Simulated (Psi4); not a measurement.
**Run report: CH$_{4}$F$_{2}$NSi, molecular dynamics (part 1 of 2)**

CH$_{4}$F$_{2}$NSi, multiplicity 2, SMILES [CH2][Si](N)(F)F, computed with wB97X-D/def2-SVP, UKS (Psi4 1.11).

The run did not end well. The geometry comes from this level: PBE0-D4/def2-TZVP.

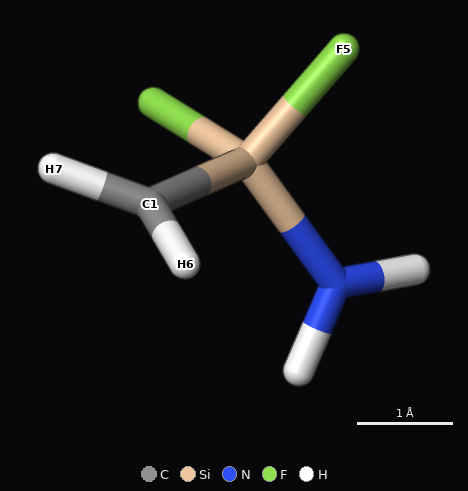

Figure 1. The starting structure (stick view, seen at a tilt; atoms are numbered from 1 in the order of the input). Bond lengths as drawn: C–H 1.08 Å, C–Si 1.82 Å, F–Si 1.59 Å, H–N 1.01 Å and N–Si 1.69 Å.

**The input (run_ase.py)**
```python
import numpy as np
from ase.calculators.psi4 import Psi4
from ase.io import read
from ase import units
from ase.md.velocitydistribution import MaxwellBoltzmannDistribution, Stationary
from ase.md.verlet import VelocityVerlet

a = read('ch4f2nsi.xyz')
calc = Psi4(atoms=a, method='wb97x-d', basis='def2-SVP', memory='1600MB', num_threads=1, charge=0, multiplicity=2, label='psi4-calc', reference='uks')
a.calc = calc

MaxwellBoltzmannDistribution(a, temperature_K=300.0, rng=np.random.default_rng(692))
Stationary(a)
dyn = VelocityVerlet(a, 0.5 * units.fs)
def show():
    ep, ek = a.get_potential_energy(), a.get_kinetic_energy()
    print(f'step {dyn.nsteps:3d}  Epot {ep:14.6f}  Ekin {ek:9.6f}  Etot {ep + ek:14.6f} eV  T {a.get_temperature():7.1f} K')
dyn.attach(show)
dyn.run(40)
```

**File ch4f2nsi.xyz**
```
9
CH4F2NSi
C     -0.763100     1.160900    -0.667300
Si     0.513100    -0.062600    -0.222300
N      0.040900    -1.027100     1.079700
F      0.867500    -0.865400    -1.552600
F      1.891100     0.605000     0.209000
H     -1.341000     1.694200     0.079700
H     -0.975600     1.430100    -1.696400
H     -0.863600    -1.465700     1.112900
H      0.719500    -1.515700     1.640200
```

Run as:
```bash
python run_ase.py
```

**What the program printed**
```
gradient() will perform analytic gradient computation.

   => Loading Basis Set <=

    Name: DEF2-SVP
    Role: ORBITAL
    Keyword: BASIS

   => WB97X-D: Empirical Dispersion <=

    Chai and Head-Gordon Dispersion Correction

        s6 =       1.000000

         ---------------------------------------------------------
                                   SCF
                              UKS Reference
                        1 Threads,   1525 MiB Core
         ---------------------------------------------------------

  ==> Geometry <==

    Molecular point group: c1
    Full point group: C1

    Geometry (in Angstrom), charge = 0, multiplicity = 2:

       Center              X                  Y                   Z               Mass
    ------------   -----------------  -----------------  -----------------  -----------------
         C           -1.354466737446     1.232971293967    -0.420527087299    12.000000000000
         SI          -0.058191249828     0.018759340331     0.039449894187    27.976926534650
         N           -0.622764223294    -0.976881142469     1.309727131967    14.003074004430
         F            0.280498524220    -0.782988904320    -1.362259981881    18.998403162730
         F            1.395054694857     0.671340229417     0.489145920651    18.998403162730
         H           -1.984883927585     1.708197276222     0.328034744522     1.007825032230
         H           -1.596735008891     1.605273050635    -1.428796987509     1.007825032230
         H           -1.564986239672    -1.341607040442     1.337377855711     1.007825032230
         H           -0.043391829795    -1.495588892856     1.936584272012     1.007825032230

  Running in c1 symmetry.

  Rotational constants: A =      0.12568  B =      0.12386  C =      0.11227 [cm^-1]
  Rotational constants: A =   3767.92984  B =   3713.24736  C =   3365.87297 [MHz]
  Nuclear repulsion =  244.688732704760525

  Charge       = 0
  Multiplicity = 2
  Electrons    = 49
  Nalpha       = 25
  Nbeta        = 24

  ==> Algorithm <==

  SCF Algorithm Type is DF.
  DIIS enabled.
  MOM disabled.
  Fractional occupation disabled.
  Guess Type is SAD.
  Energy threshold   = 1.00e-08
  Density threshold  = 1.00e-08
  Integral threshold = 1.00e-12

  ==> Primary Basis <==

  Basis Set: DEF2-SVP
    Blend: DEF2-SVP
    Number of shells: 44
    Number of basis functions: 94
    Number of Cartesian functions: 99
    Spherical Harmonics?: true
    Max angular momentum: 2

  ==> DFT Potential <==

   => LibXC <=

    Version 7.1.2

   => Composite Functional: WB97X-D <=

    wB97X-D Hyb-GGA Exchange-Correlation Functional

    Deriv               =              1
    GGA                 =           TRUE
    Meta                =          FALSE

    Exchange Hybrid     =           TRUE
    MP2 Hybrid          =          FALSE

   => Exchange-Correlation Functionals <=

    1.0000   wB97X-D range-separated functional

   => Exact (HF) Exchange <=

    0.7780            HF,LR [omega = 0.2000]
    0.2220               HF

   => LibXC Density Thresholds  <==

    XC_HYB_GGA_XC_WB97X_D:  1.00E-14

   => Molecular Quadrature <=

    Radial Scheme          =       TREUTLER
    Pruning Scheme         =           NONE
    Nuclear Scheme         =       TREUTLER

    Blocking Scheme        =         OCTREE
    BS radius alpha        =              1
    Pruning alpha          =              1
    Radial Points          =             75
    Spherical Points       =            302
    Total Points           =         194667
    Total Blocks           =           1505
    Max Points             =            256
    Max Functions          =             92
    Weights Tolerance      =       1.00E-15

   => Loading Basis Set <=

    Name: (DEF2-SVP AUX)
    Role: JKFIT
    Keyword: DF_BASIS_SCF

  ==> Integral Setup <==

  DFHelper Memory: AOs need 0.102 GiB; user supplied 0.740 GiB.
  SCF_SUBTYPE=INCORE selected. In-core MEM_DF algorithm will be used.
  Using in-core AOs.

  ==> MemDFJK: Density-Fitted J/K Matrices <==

    J tasked:                   Yes
    K tasked:                   Yes
    wK tasked:                  Yes
    Omega:                2.000E-01
    Memory [MiB]:               757
    Algorithm:                 Core
    Schwarz Cutoff:           1E-12
    Mask sparsity (%):       1.2223
    Fitting Condition:        1E-10

   => Auxiliary Basis Set <=

  Basis Set: (DEF2-SVP AUX)
    Blend: DEF2-UNIVERSAL-JKFIT
    Number of shells: 162
    Number of basis functions: 506
    Number of Cartesian functions: 603
    Spherical Harmonics?: true
    Max angular momentum: 4

  Cached 100.0% of DFT collocation blocks in 0.378 [GiB].

  Minimum eigenvalue in the overlap matrix is 1.1455379906E-02.
  Reciprocal condition number of the overlap matrix is 2.4060431866E-03.
    Using symmetric orthogonalization.

  ==> Pre-Iterations <==

  SCF Guess: Superposition of Atomic Densities via on-the-fly atomic UHF (no occupation information).

   -------------------------
    Irrep   Nso     Nmo
   -------------------------
     A         94      94
   -------------------------
    Total      94      94
   -------------------------

  ==> Iterations <==

                           Total Energy        Delta E     RMS |[F,P]|

   @DF-UKS iter SAD:  -583.11190531381840   -5.83112e+02   0.00000e+00
   @DF-UKS iter   1:  -583.90344440583829   -7.91539e-01   8.01825e-03 DIIS/ADIIS
   @DF-UKS iter   2:  -583.95282076062153   -4.93764e-02   7.48703e-03 DIIS/ADIIS
   @DF-UKS iter   3:  -584.13621456013902   -1.83394e-01   5.88424e-04 DIIS/ADIIS
   @DF-UKS iter   4:  -584.13756373817762   -1.34918e-03   2.11844e-04 DIIS/ADIIS
   @DF-UKS iter   5:  -584.13776127594247   -1.97538e-04   7.62245e-05 DIIS
   @DF-UKS iter   6:  -584.13778405764367   -2.27817e-05   2.04766e-05 DIIS
   @DF-UKS iter   7:  -584.13778754154839   -3.48390e-06   6.90435e-06 DIIS
   @DF-UKS iter   8:  -584.13778816468164   -6.23133e-07   2.30681e-06 DIIS
```

**Standard output**
```
step   0  Epot  -15895.255143  Ekin  0.176920  Etot  -15895.078223 eV  T   152.1 K
step   1  Epot  -15895.254268  Ekin  0.176170  Etot  -15895.078098 eV  T   151.4 K
step   2  Epot  -15895.243763  Ekin  0.166057  Etot  -15895.077707 eV  T   142.7 K
step   3  Epot  -15895.229226  Ekin  0.151974  Etot  -15895.077253 eV  T   130.6 K
step   4  Epot  -15895.217107  Ekin  0.140170  Etot  -15895.076936 eV  T   120.5 K
step   5  Epot  -15895.211618  Ekin  0.134771  Etot  -15895.076846 eV  T   115.8 K
step   6  Epot  -15895.213256  Ekin  0.136311  Etot  -15895.076945 eV  T   117.2 K
step   7  Epot  -15895.219276  Ekin  0.142154  Etot  -15895.077122 eV  T   122.2 K
step   8  Epot  -15895.225364  Ekin  0.148101  Etot  -15895.077263 eV  T   127.3 K
step   9  Epot  -15895.227486  Ekin  0.150202  Etot  -15895.077285 eV  T   129.1 K
step  10  Epot  -15895.223359  Ekin  0.146221  Etot  -15895.077139 eV  T   125.7 K
step  11  Epot  -15895.213403  Ekin  0.136585  Etot  -15895.076818 eV  T   117.4 K
step  12  Epot  -15895.200931  Ekin  0.124537  Etot  -15895.076394 eV  T   107.1 K
step  13  Epot  -15895.191080  Ekin  0.115048  Etot  -15895.076032 eV  T    98.9 K
step  14  Epot  -15895.188341  Ekin  0.112425  Etot  -15895.075915 eV  T    96.6 K
step  15  Epot  -15895.193807  Ekin  0.117690  Etot  -15895.076117 eV  T   101.2 K
step  16  Epot  -15895.204113  Ekin  0.127600  Etot  -15895.076513 eV  T   109.7 K
step  17  Epot  -15895.213214  Ekin  0.136349  Etot  -15895.076865 eV  T   117.2 K
step  18  Epot  -15895.215948  Ekin  0.138978  Etot  -15895.076970 eV  T   119.5 K
step  19  Epot  -15895.211008  Ekin  0.134210  Etot  -15895.076798 eV  T   115.4 K
step  20  Epot  -15895.201445  Ekin  0.124954  Etot  -15895.076490 eV  T   107.4 K
step  21  Epot  -15895.192609  Ekin  0.116350  Etot  -15895.076260 eV  T   100.0 K
step  22  Epot  -15895.188990  Ekin  0.112731  Etot  -15895.076259 eV  T    96.9 K
step  23  Epot  -15895.191906  Ekin  0.115401  Etot  -15895.076505 eV  T    99.2 K
step  24  Epot  -15895.199246  Ekin  0.122347  Etot  -15895.076899 eV  T   105.2 K
step  25  Epot  -15895.206951  Ekin  0.129642  Etot  -15895.077308 eV  T   111.4 K
step  26  Epot  -15895.211020  Ekin  0.133381  Etot  -15895.077640 eV  T   114.7 K
step  27  Epot  -15895.208996  Ekin  0.131155  Etot  -15895.077840 eV  T   112.7 K
step  28  Epot  -15895.200708  Ekin  0.122813  Etot  -15895.077895 eV  T   105.6 K
step  29  Epot  -15895.188424  Ekin  0.110610  Etot  -15895.077814 eV  T    95.1 K
step  30  Epot  -15895.176400  Ekin  0.098725  Etot  -15895.077676 eV  T    84.9 K
step  31  Epot  -15895.169471  Ekin  0.091852  Etot  -15895.077619 eV  T    79.0 K
step  32  Epot  -15895.170762  Ekin  0.092977  Etot  -15895.077785 eV  T    79.9 K
step  33  Epot  -15895.179575  Ekin  0.101379  Etot  -15895.078195 eV  T    87.1 K
step  34  Epot  -15895.191122  Ekin  0.112422  Etot  -15895.078701 eV  T    96.6 K
```

**Trajectory as extended XYZ (Å, eV, eV/Å), 35 frames, from step=0 to step=34**
```
9
Properties=species:S:1:pos:R:3:forces:R:3 step=0 energy=-15895.25527
C    -0.7631    1.1609   -0.6673    0.0991  -0.1351   0.0344
Si    0.5131   -0.0626   -0.2223   -0.9088   0.1752   0.4015
N     0.0409   -1.0271    1.0797   -0.0475   0.0491   0.0693
F     0.8675   -0.8654   -1.5526    0.2379  -0.5299  -0.8478
F     1.8911    0.6050    0.2090    0.8882   0.4557   0.2666
H    -1.3410    1.6942    0.0797   -0.1947   0.1822   0.2553
H    -0.9756    1.4301   -1.6964   -0.0723   0.0987  -0.3421
H    -0.8636   -1.4657    1.1129   -0.2893  -0.1246   0.0237
H     0.7195   -1.5157    1.6402    0.2132  -0.1493   0.1770
9
Properties=species:S:1:pos:R:3:forces:R:3 step=1 energy=-15895.25440
C    -0.7640    1.1611   -0.6690    0.0435  -0.0728   0.2409
Si    0.5147   -0.0623   -0.2204   -0.9782   0.1495   0.2460
N     0.0370   -1.0277    1.0784    0.7233  -0.0041   0.3491
F     0.8670   -0.8650   -1.5544    0.2324  -0.4926  -0.7670
F     1.8923    0.6043    0.2094    0.9182   0.4646   0.2869
H    -1.3406    1.6901    0.0912   -0.0929   0.0908   0.0621
H    -0.9767    1.4330   -1.6977   -0.0846   0.1077  -0.3167
H    -0.8621   -1.4588    1.1100   -0.6408  -0.3214   0.0586
H     0.7265   -1.5183    1.6452   -0.1919   0.0992  -0.1242
9
Properties=species:S:1:pos:R:3:forces:R:3 step=2 energy=-15895.24389
C    -0.7649    1.1613   -0.6707   -0.0220  -0.0004   0.4235
Si    0.5162   -0.0619   -0.2186   -1.0388   0.1220   0.0885
N     0.0332   -1.0283    1.0771    1.3816  -0.0557   0.5936
F     0.8666   -0.8647   -1.5563    0.2257  -0.4528  -0.6823
F     1.8936    0.6036    0.2099    0.9417   0.4706   0.3051
H    -1.3405    1.6862    0.1029    0.0104  -0.0007  -0.1381
H    -0.9780    1.4361   -1.6997   -0.0899   0.1079  -0.2611
H    -0.8621   -1.4527    1.1073   -0.9238  -0.4821   0.0897
H     0.7330   -1.5207    1.6500   -0.5526   0.3106  -0.3867
9
Properties=species:S:1:pos:R:3:forces:R:3 step=3 energy=-15895.22936
C    -0.7657    1.1615   -0.6723   -0.0860   0.0713   0.5700
Si    0.5176   -0.0616   -0.2167   -1.0909   0.0936  -0.0699
N     0.0297   -1.0289    1.0759    1.8442  -0.1127   0.7822
F     0.8662   -0.8644   -1.5582    0.2179  -0.4110  -0.5948
F     1.8950    0.6030    0.2104    0.9583   0.4736   0.3210
H    -1.3403    1.6823    0.1143    0.1039  -0.0822  -0.3288
H    -0.9795    1.4395   -1.7024   -0.0884   0.0997  -0.1794
H    -0.8644   -1.4478    1.1048   -1.0848  -0.5810   0.1139
H     0.7382   -1.5223    1.6538   -0.8387   0.4662  -0.5865
9
Properties=species:S:1:pos:R:3:forces:R:3 step=4 energy=-15895.21724
C    -0.7666    1.1617   -0.6737   -0.1389   0.1336   0.6736
Si    0.5189   -0.0612   -0.2148   -1.1353   0.0653  -0.2281
N     0.0265   -1.0295    1.0749    2.0594  -0.1818   0.9040
F     0.8658   -0.8642   -1.5603    0.2092  -0.3676  -0.5054
F     1.8965    0.6024    0.2110    0.9676   0.4733   0.3345
H    -1.3399    1.6783    0.1249    0.1791  -0.1462  -0.4966
H    -0.9812    1.4431   -1.7054   -0.0808   0.0841  -0.0784
H    -0.8692   -1.4442    1.1025   -1.0885  -0.6023   0.1295
H     0.7414   -1.5228    1.6562   -1.0332   0.5571  -0.7111
9
Properties=species:S:1:pos:R:3:forces:R:3 step=5 energy=-15895.21175
C    -0.7676    1.1620   -0.6751   -0.1732   0.1795   0.7327
Si    0.5201   -0.0609   -0.2129   -1.1722   0.0380  -0.3847
N     0.0236   -1.0302    1.0740    2.0149  -0.2611   0.9540
F     0.8655   -0.8640   -1.5624    0.1994  -0.3231  -0.4146
F     1.8982    0.6019    0.2116    0.9693   0.4696   0.3455
H    -1.3390    1.6738    0.1343    0.2302  -0.1881  -0.6312
H    -0.9831    1.4469   -1.7087   -0.0685   0.0632   0.0332
H    -0.8767   -1.4421    1.1006   -0.9301  -0.5453   0.1360
H     0.7421   -1.5219    1.6569   -1.1281   0.5804  -0.7552
9
Properties=species:S:1:pos:R:3:forces:R:3 step=6 energy=-15895.21338
C    -0.7685    1.1623   -0.6762   -0.1841   0.2040   0.7497
Si    0.5212   -0.0605   -0.2111   -1.2016   0.0124  -0.5384
N     0.0211   -1.0309    1.0733    1.7354  -0.3363   0.9292
F     0.8651   -0.8639   -1.5645    0.1887  -0.2779  -0.3231
F     1.9000    0.6015    0.2122    0.9631   0.4622   0.3538
H    -1.3376    1.6689    0.1421    0.2537  -0.2053  -0.7255
H    -0.9851    1.4509   -1.7119   -0.0533   0.0391   0.1460
H    -0.8863   -1.4412    1.0990   -0.6373  -0.4244   0.1345
H     0.7401   -1.5197    1.6558   -1.1208   0.5364  -0.7174
9
Properties=species:S:1:pos:R:3:forces:R:3 step=7 energy=-15895.21941
C    -0.7695    1.1626   -0.6773   -0.1681   0.2040   0.7292
Si    0.5222   -0.0602   -0.2093   -1.2235  -0.0113  -0.6878
N     0.0189   -1.0317    1.0728    1.2721  -0.3847   0.8280
F     0.8648   -0.8638   -1.5667    0.1772  -0.2324  -0.2314
F     1.9019    0.6011    0.2129    0.9489   0.4510   0.3595
H    -1.3356    1.6636    0.1483    0.2483  -0.1971  -0.7749
H    -0.9873    1.4550   -1.7148   -0.0368   0.0142   0.2508
H    -0.8975   -1.4414    1.0977   -0.2604  -0.2639   0.1271
H     0.7354   -1.5162    1.6529   -1.0119   0.4273  -0.5988
9
Properties=species:S:1:pos:R:3:forces:R:3 step=8 energy=-15895.22549
C    -0.7705    1.1629   -0.6782   -0.1238   0.1777   0.6773
Si    0.5231   -0.0598   -0.2076   -1.2373  -0.0330  -0.8312
N     0.0169   -1.0325    1.0724    0.6878  -0.3835   0.6516
F     0.8646   -0.8637   -1.5689    0.1649  -0.1871  -0.1403
F     1.9039    0.6008    0.2136    0.9266   0.4357   0.3623
H    -1.3330    1.6577    0.1525    0.2141  -0.1641  -0.7776
H    -0.9896    1.4591   -1.7170   -0.0207  -0.0092   0.3394
H    -0.9093   -1.4423    1.0967    0.1424  -0.0907   0.1161
H     0.7284   -1.5117    1.6487   -0.8062   0.2576  -0.4037
9
Properties=species:S:1:pos:R:3:forces:R:3 step=9 energy=-15895.22762
C    -0.7716    1.1633   -0.6789   -0.0512   0.1250   0.6006
Si    0.5239   -0.0594   -0.2059   -1.2424  -0.0527  -0.9671
N     0.0151   -1.0334    1.0721    0.0464  -0.3177   0.4071
F     0.8643   -0.8637   -1.5712    0.1519  -0.1426  -0.0504
F     1.9061    0.6005    0.2144    0.8961   0.4162   0.3622
H    -1.3299    1.6515    0.1550    0.1525  -0.1080  -0.7335
H    -0.9919    1.4631   -1.7184   -0.0065  -0.0291   0.4053
H    -0.9208   -1.4433    1.0960    0.5183   0.0715   0.1033
H     0.7194   -1.5065    1.6435   -0.5156   0.0362  -0.1423
9
Properties=species:S:1:pos:R:3:forces:R:3 step=10 energy=-15895.22349
C    -0.7726    1.1638   -0.6796    0.0479   0.0472   0.5063
Si    0.5246   -0.0591   -0.2044   -1.2379  -0.0705  -1.0938
N     0.0132   -1.0343    1.0719   -0.5890  -0.1864   0.1123
F     0.8641   -0.8636   -1.5734    0.1385  -0.0990   0.0379
F     1.9084    0.6003    0.2152    0.8574   0.3924   0.3590
H    -1.3264    1.6450    0.1556    0.0666  -0.0318  -0.6451
H    -0.9942    1.4672   -1.7189    0.0048  -0.0439   0.4435
H    -0.9310   -1.4442    1.0956    0.8272   0.2056   0.0905
H     0.7091   -1.5013    1.6379   -0.1638  -0.2201   0.1659
9
Properties=species:S:1:pos:R:3:forces:R:3 step=11 energy=-15895.21353
C    -0.7737    1.1642   -0.6801    0.1696  -0.0523   0.4022
Si    0.5252   -0.0587   -0.2029   -1.2231  -0.0864  -1.2101
N     0.0113   -1.0353    1.0716   -1.1537  -0.0053  -0.2018
F     0.8639   -0.8636   -1.5757    0.1249  -0.0566   0.1240
F     1.9107    0.6001    0.2160    0.8104   0.3646   0.3528
H    -1.3227    1.6384    0.1548   -0.0393   0.0605  -0.5177
H    -0.9966    1.4711   -1.7183    0.0123  -0.0524   0.4511
H    -0.9393   -1.4446    1.0953    1.0423   0.3005   0.0785
H     0.6985   -1.4966    1.6327    0.2102  -0.4848   0.4885
```

Cost: the Psi4 run behind this (9 atoms in its input) was stopped at its time limit after 19 min of wall time on one thread of AMD EPYC 7571. The host was shared with other jobs, which can slow a run.
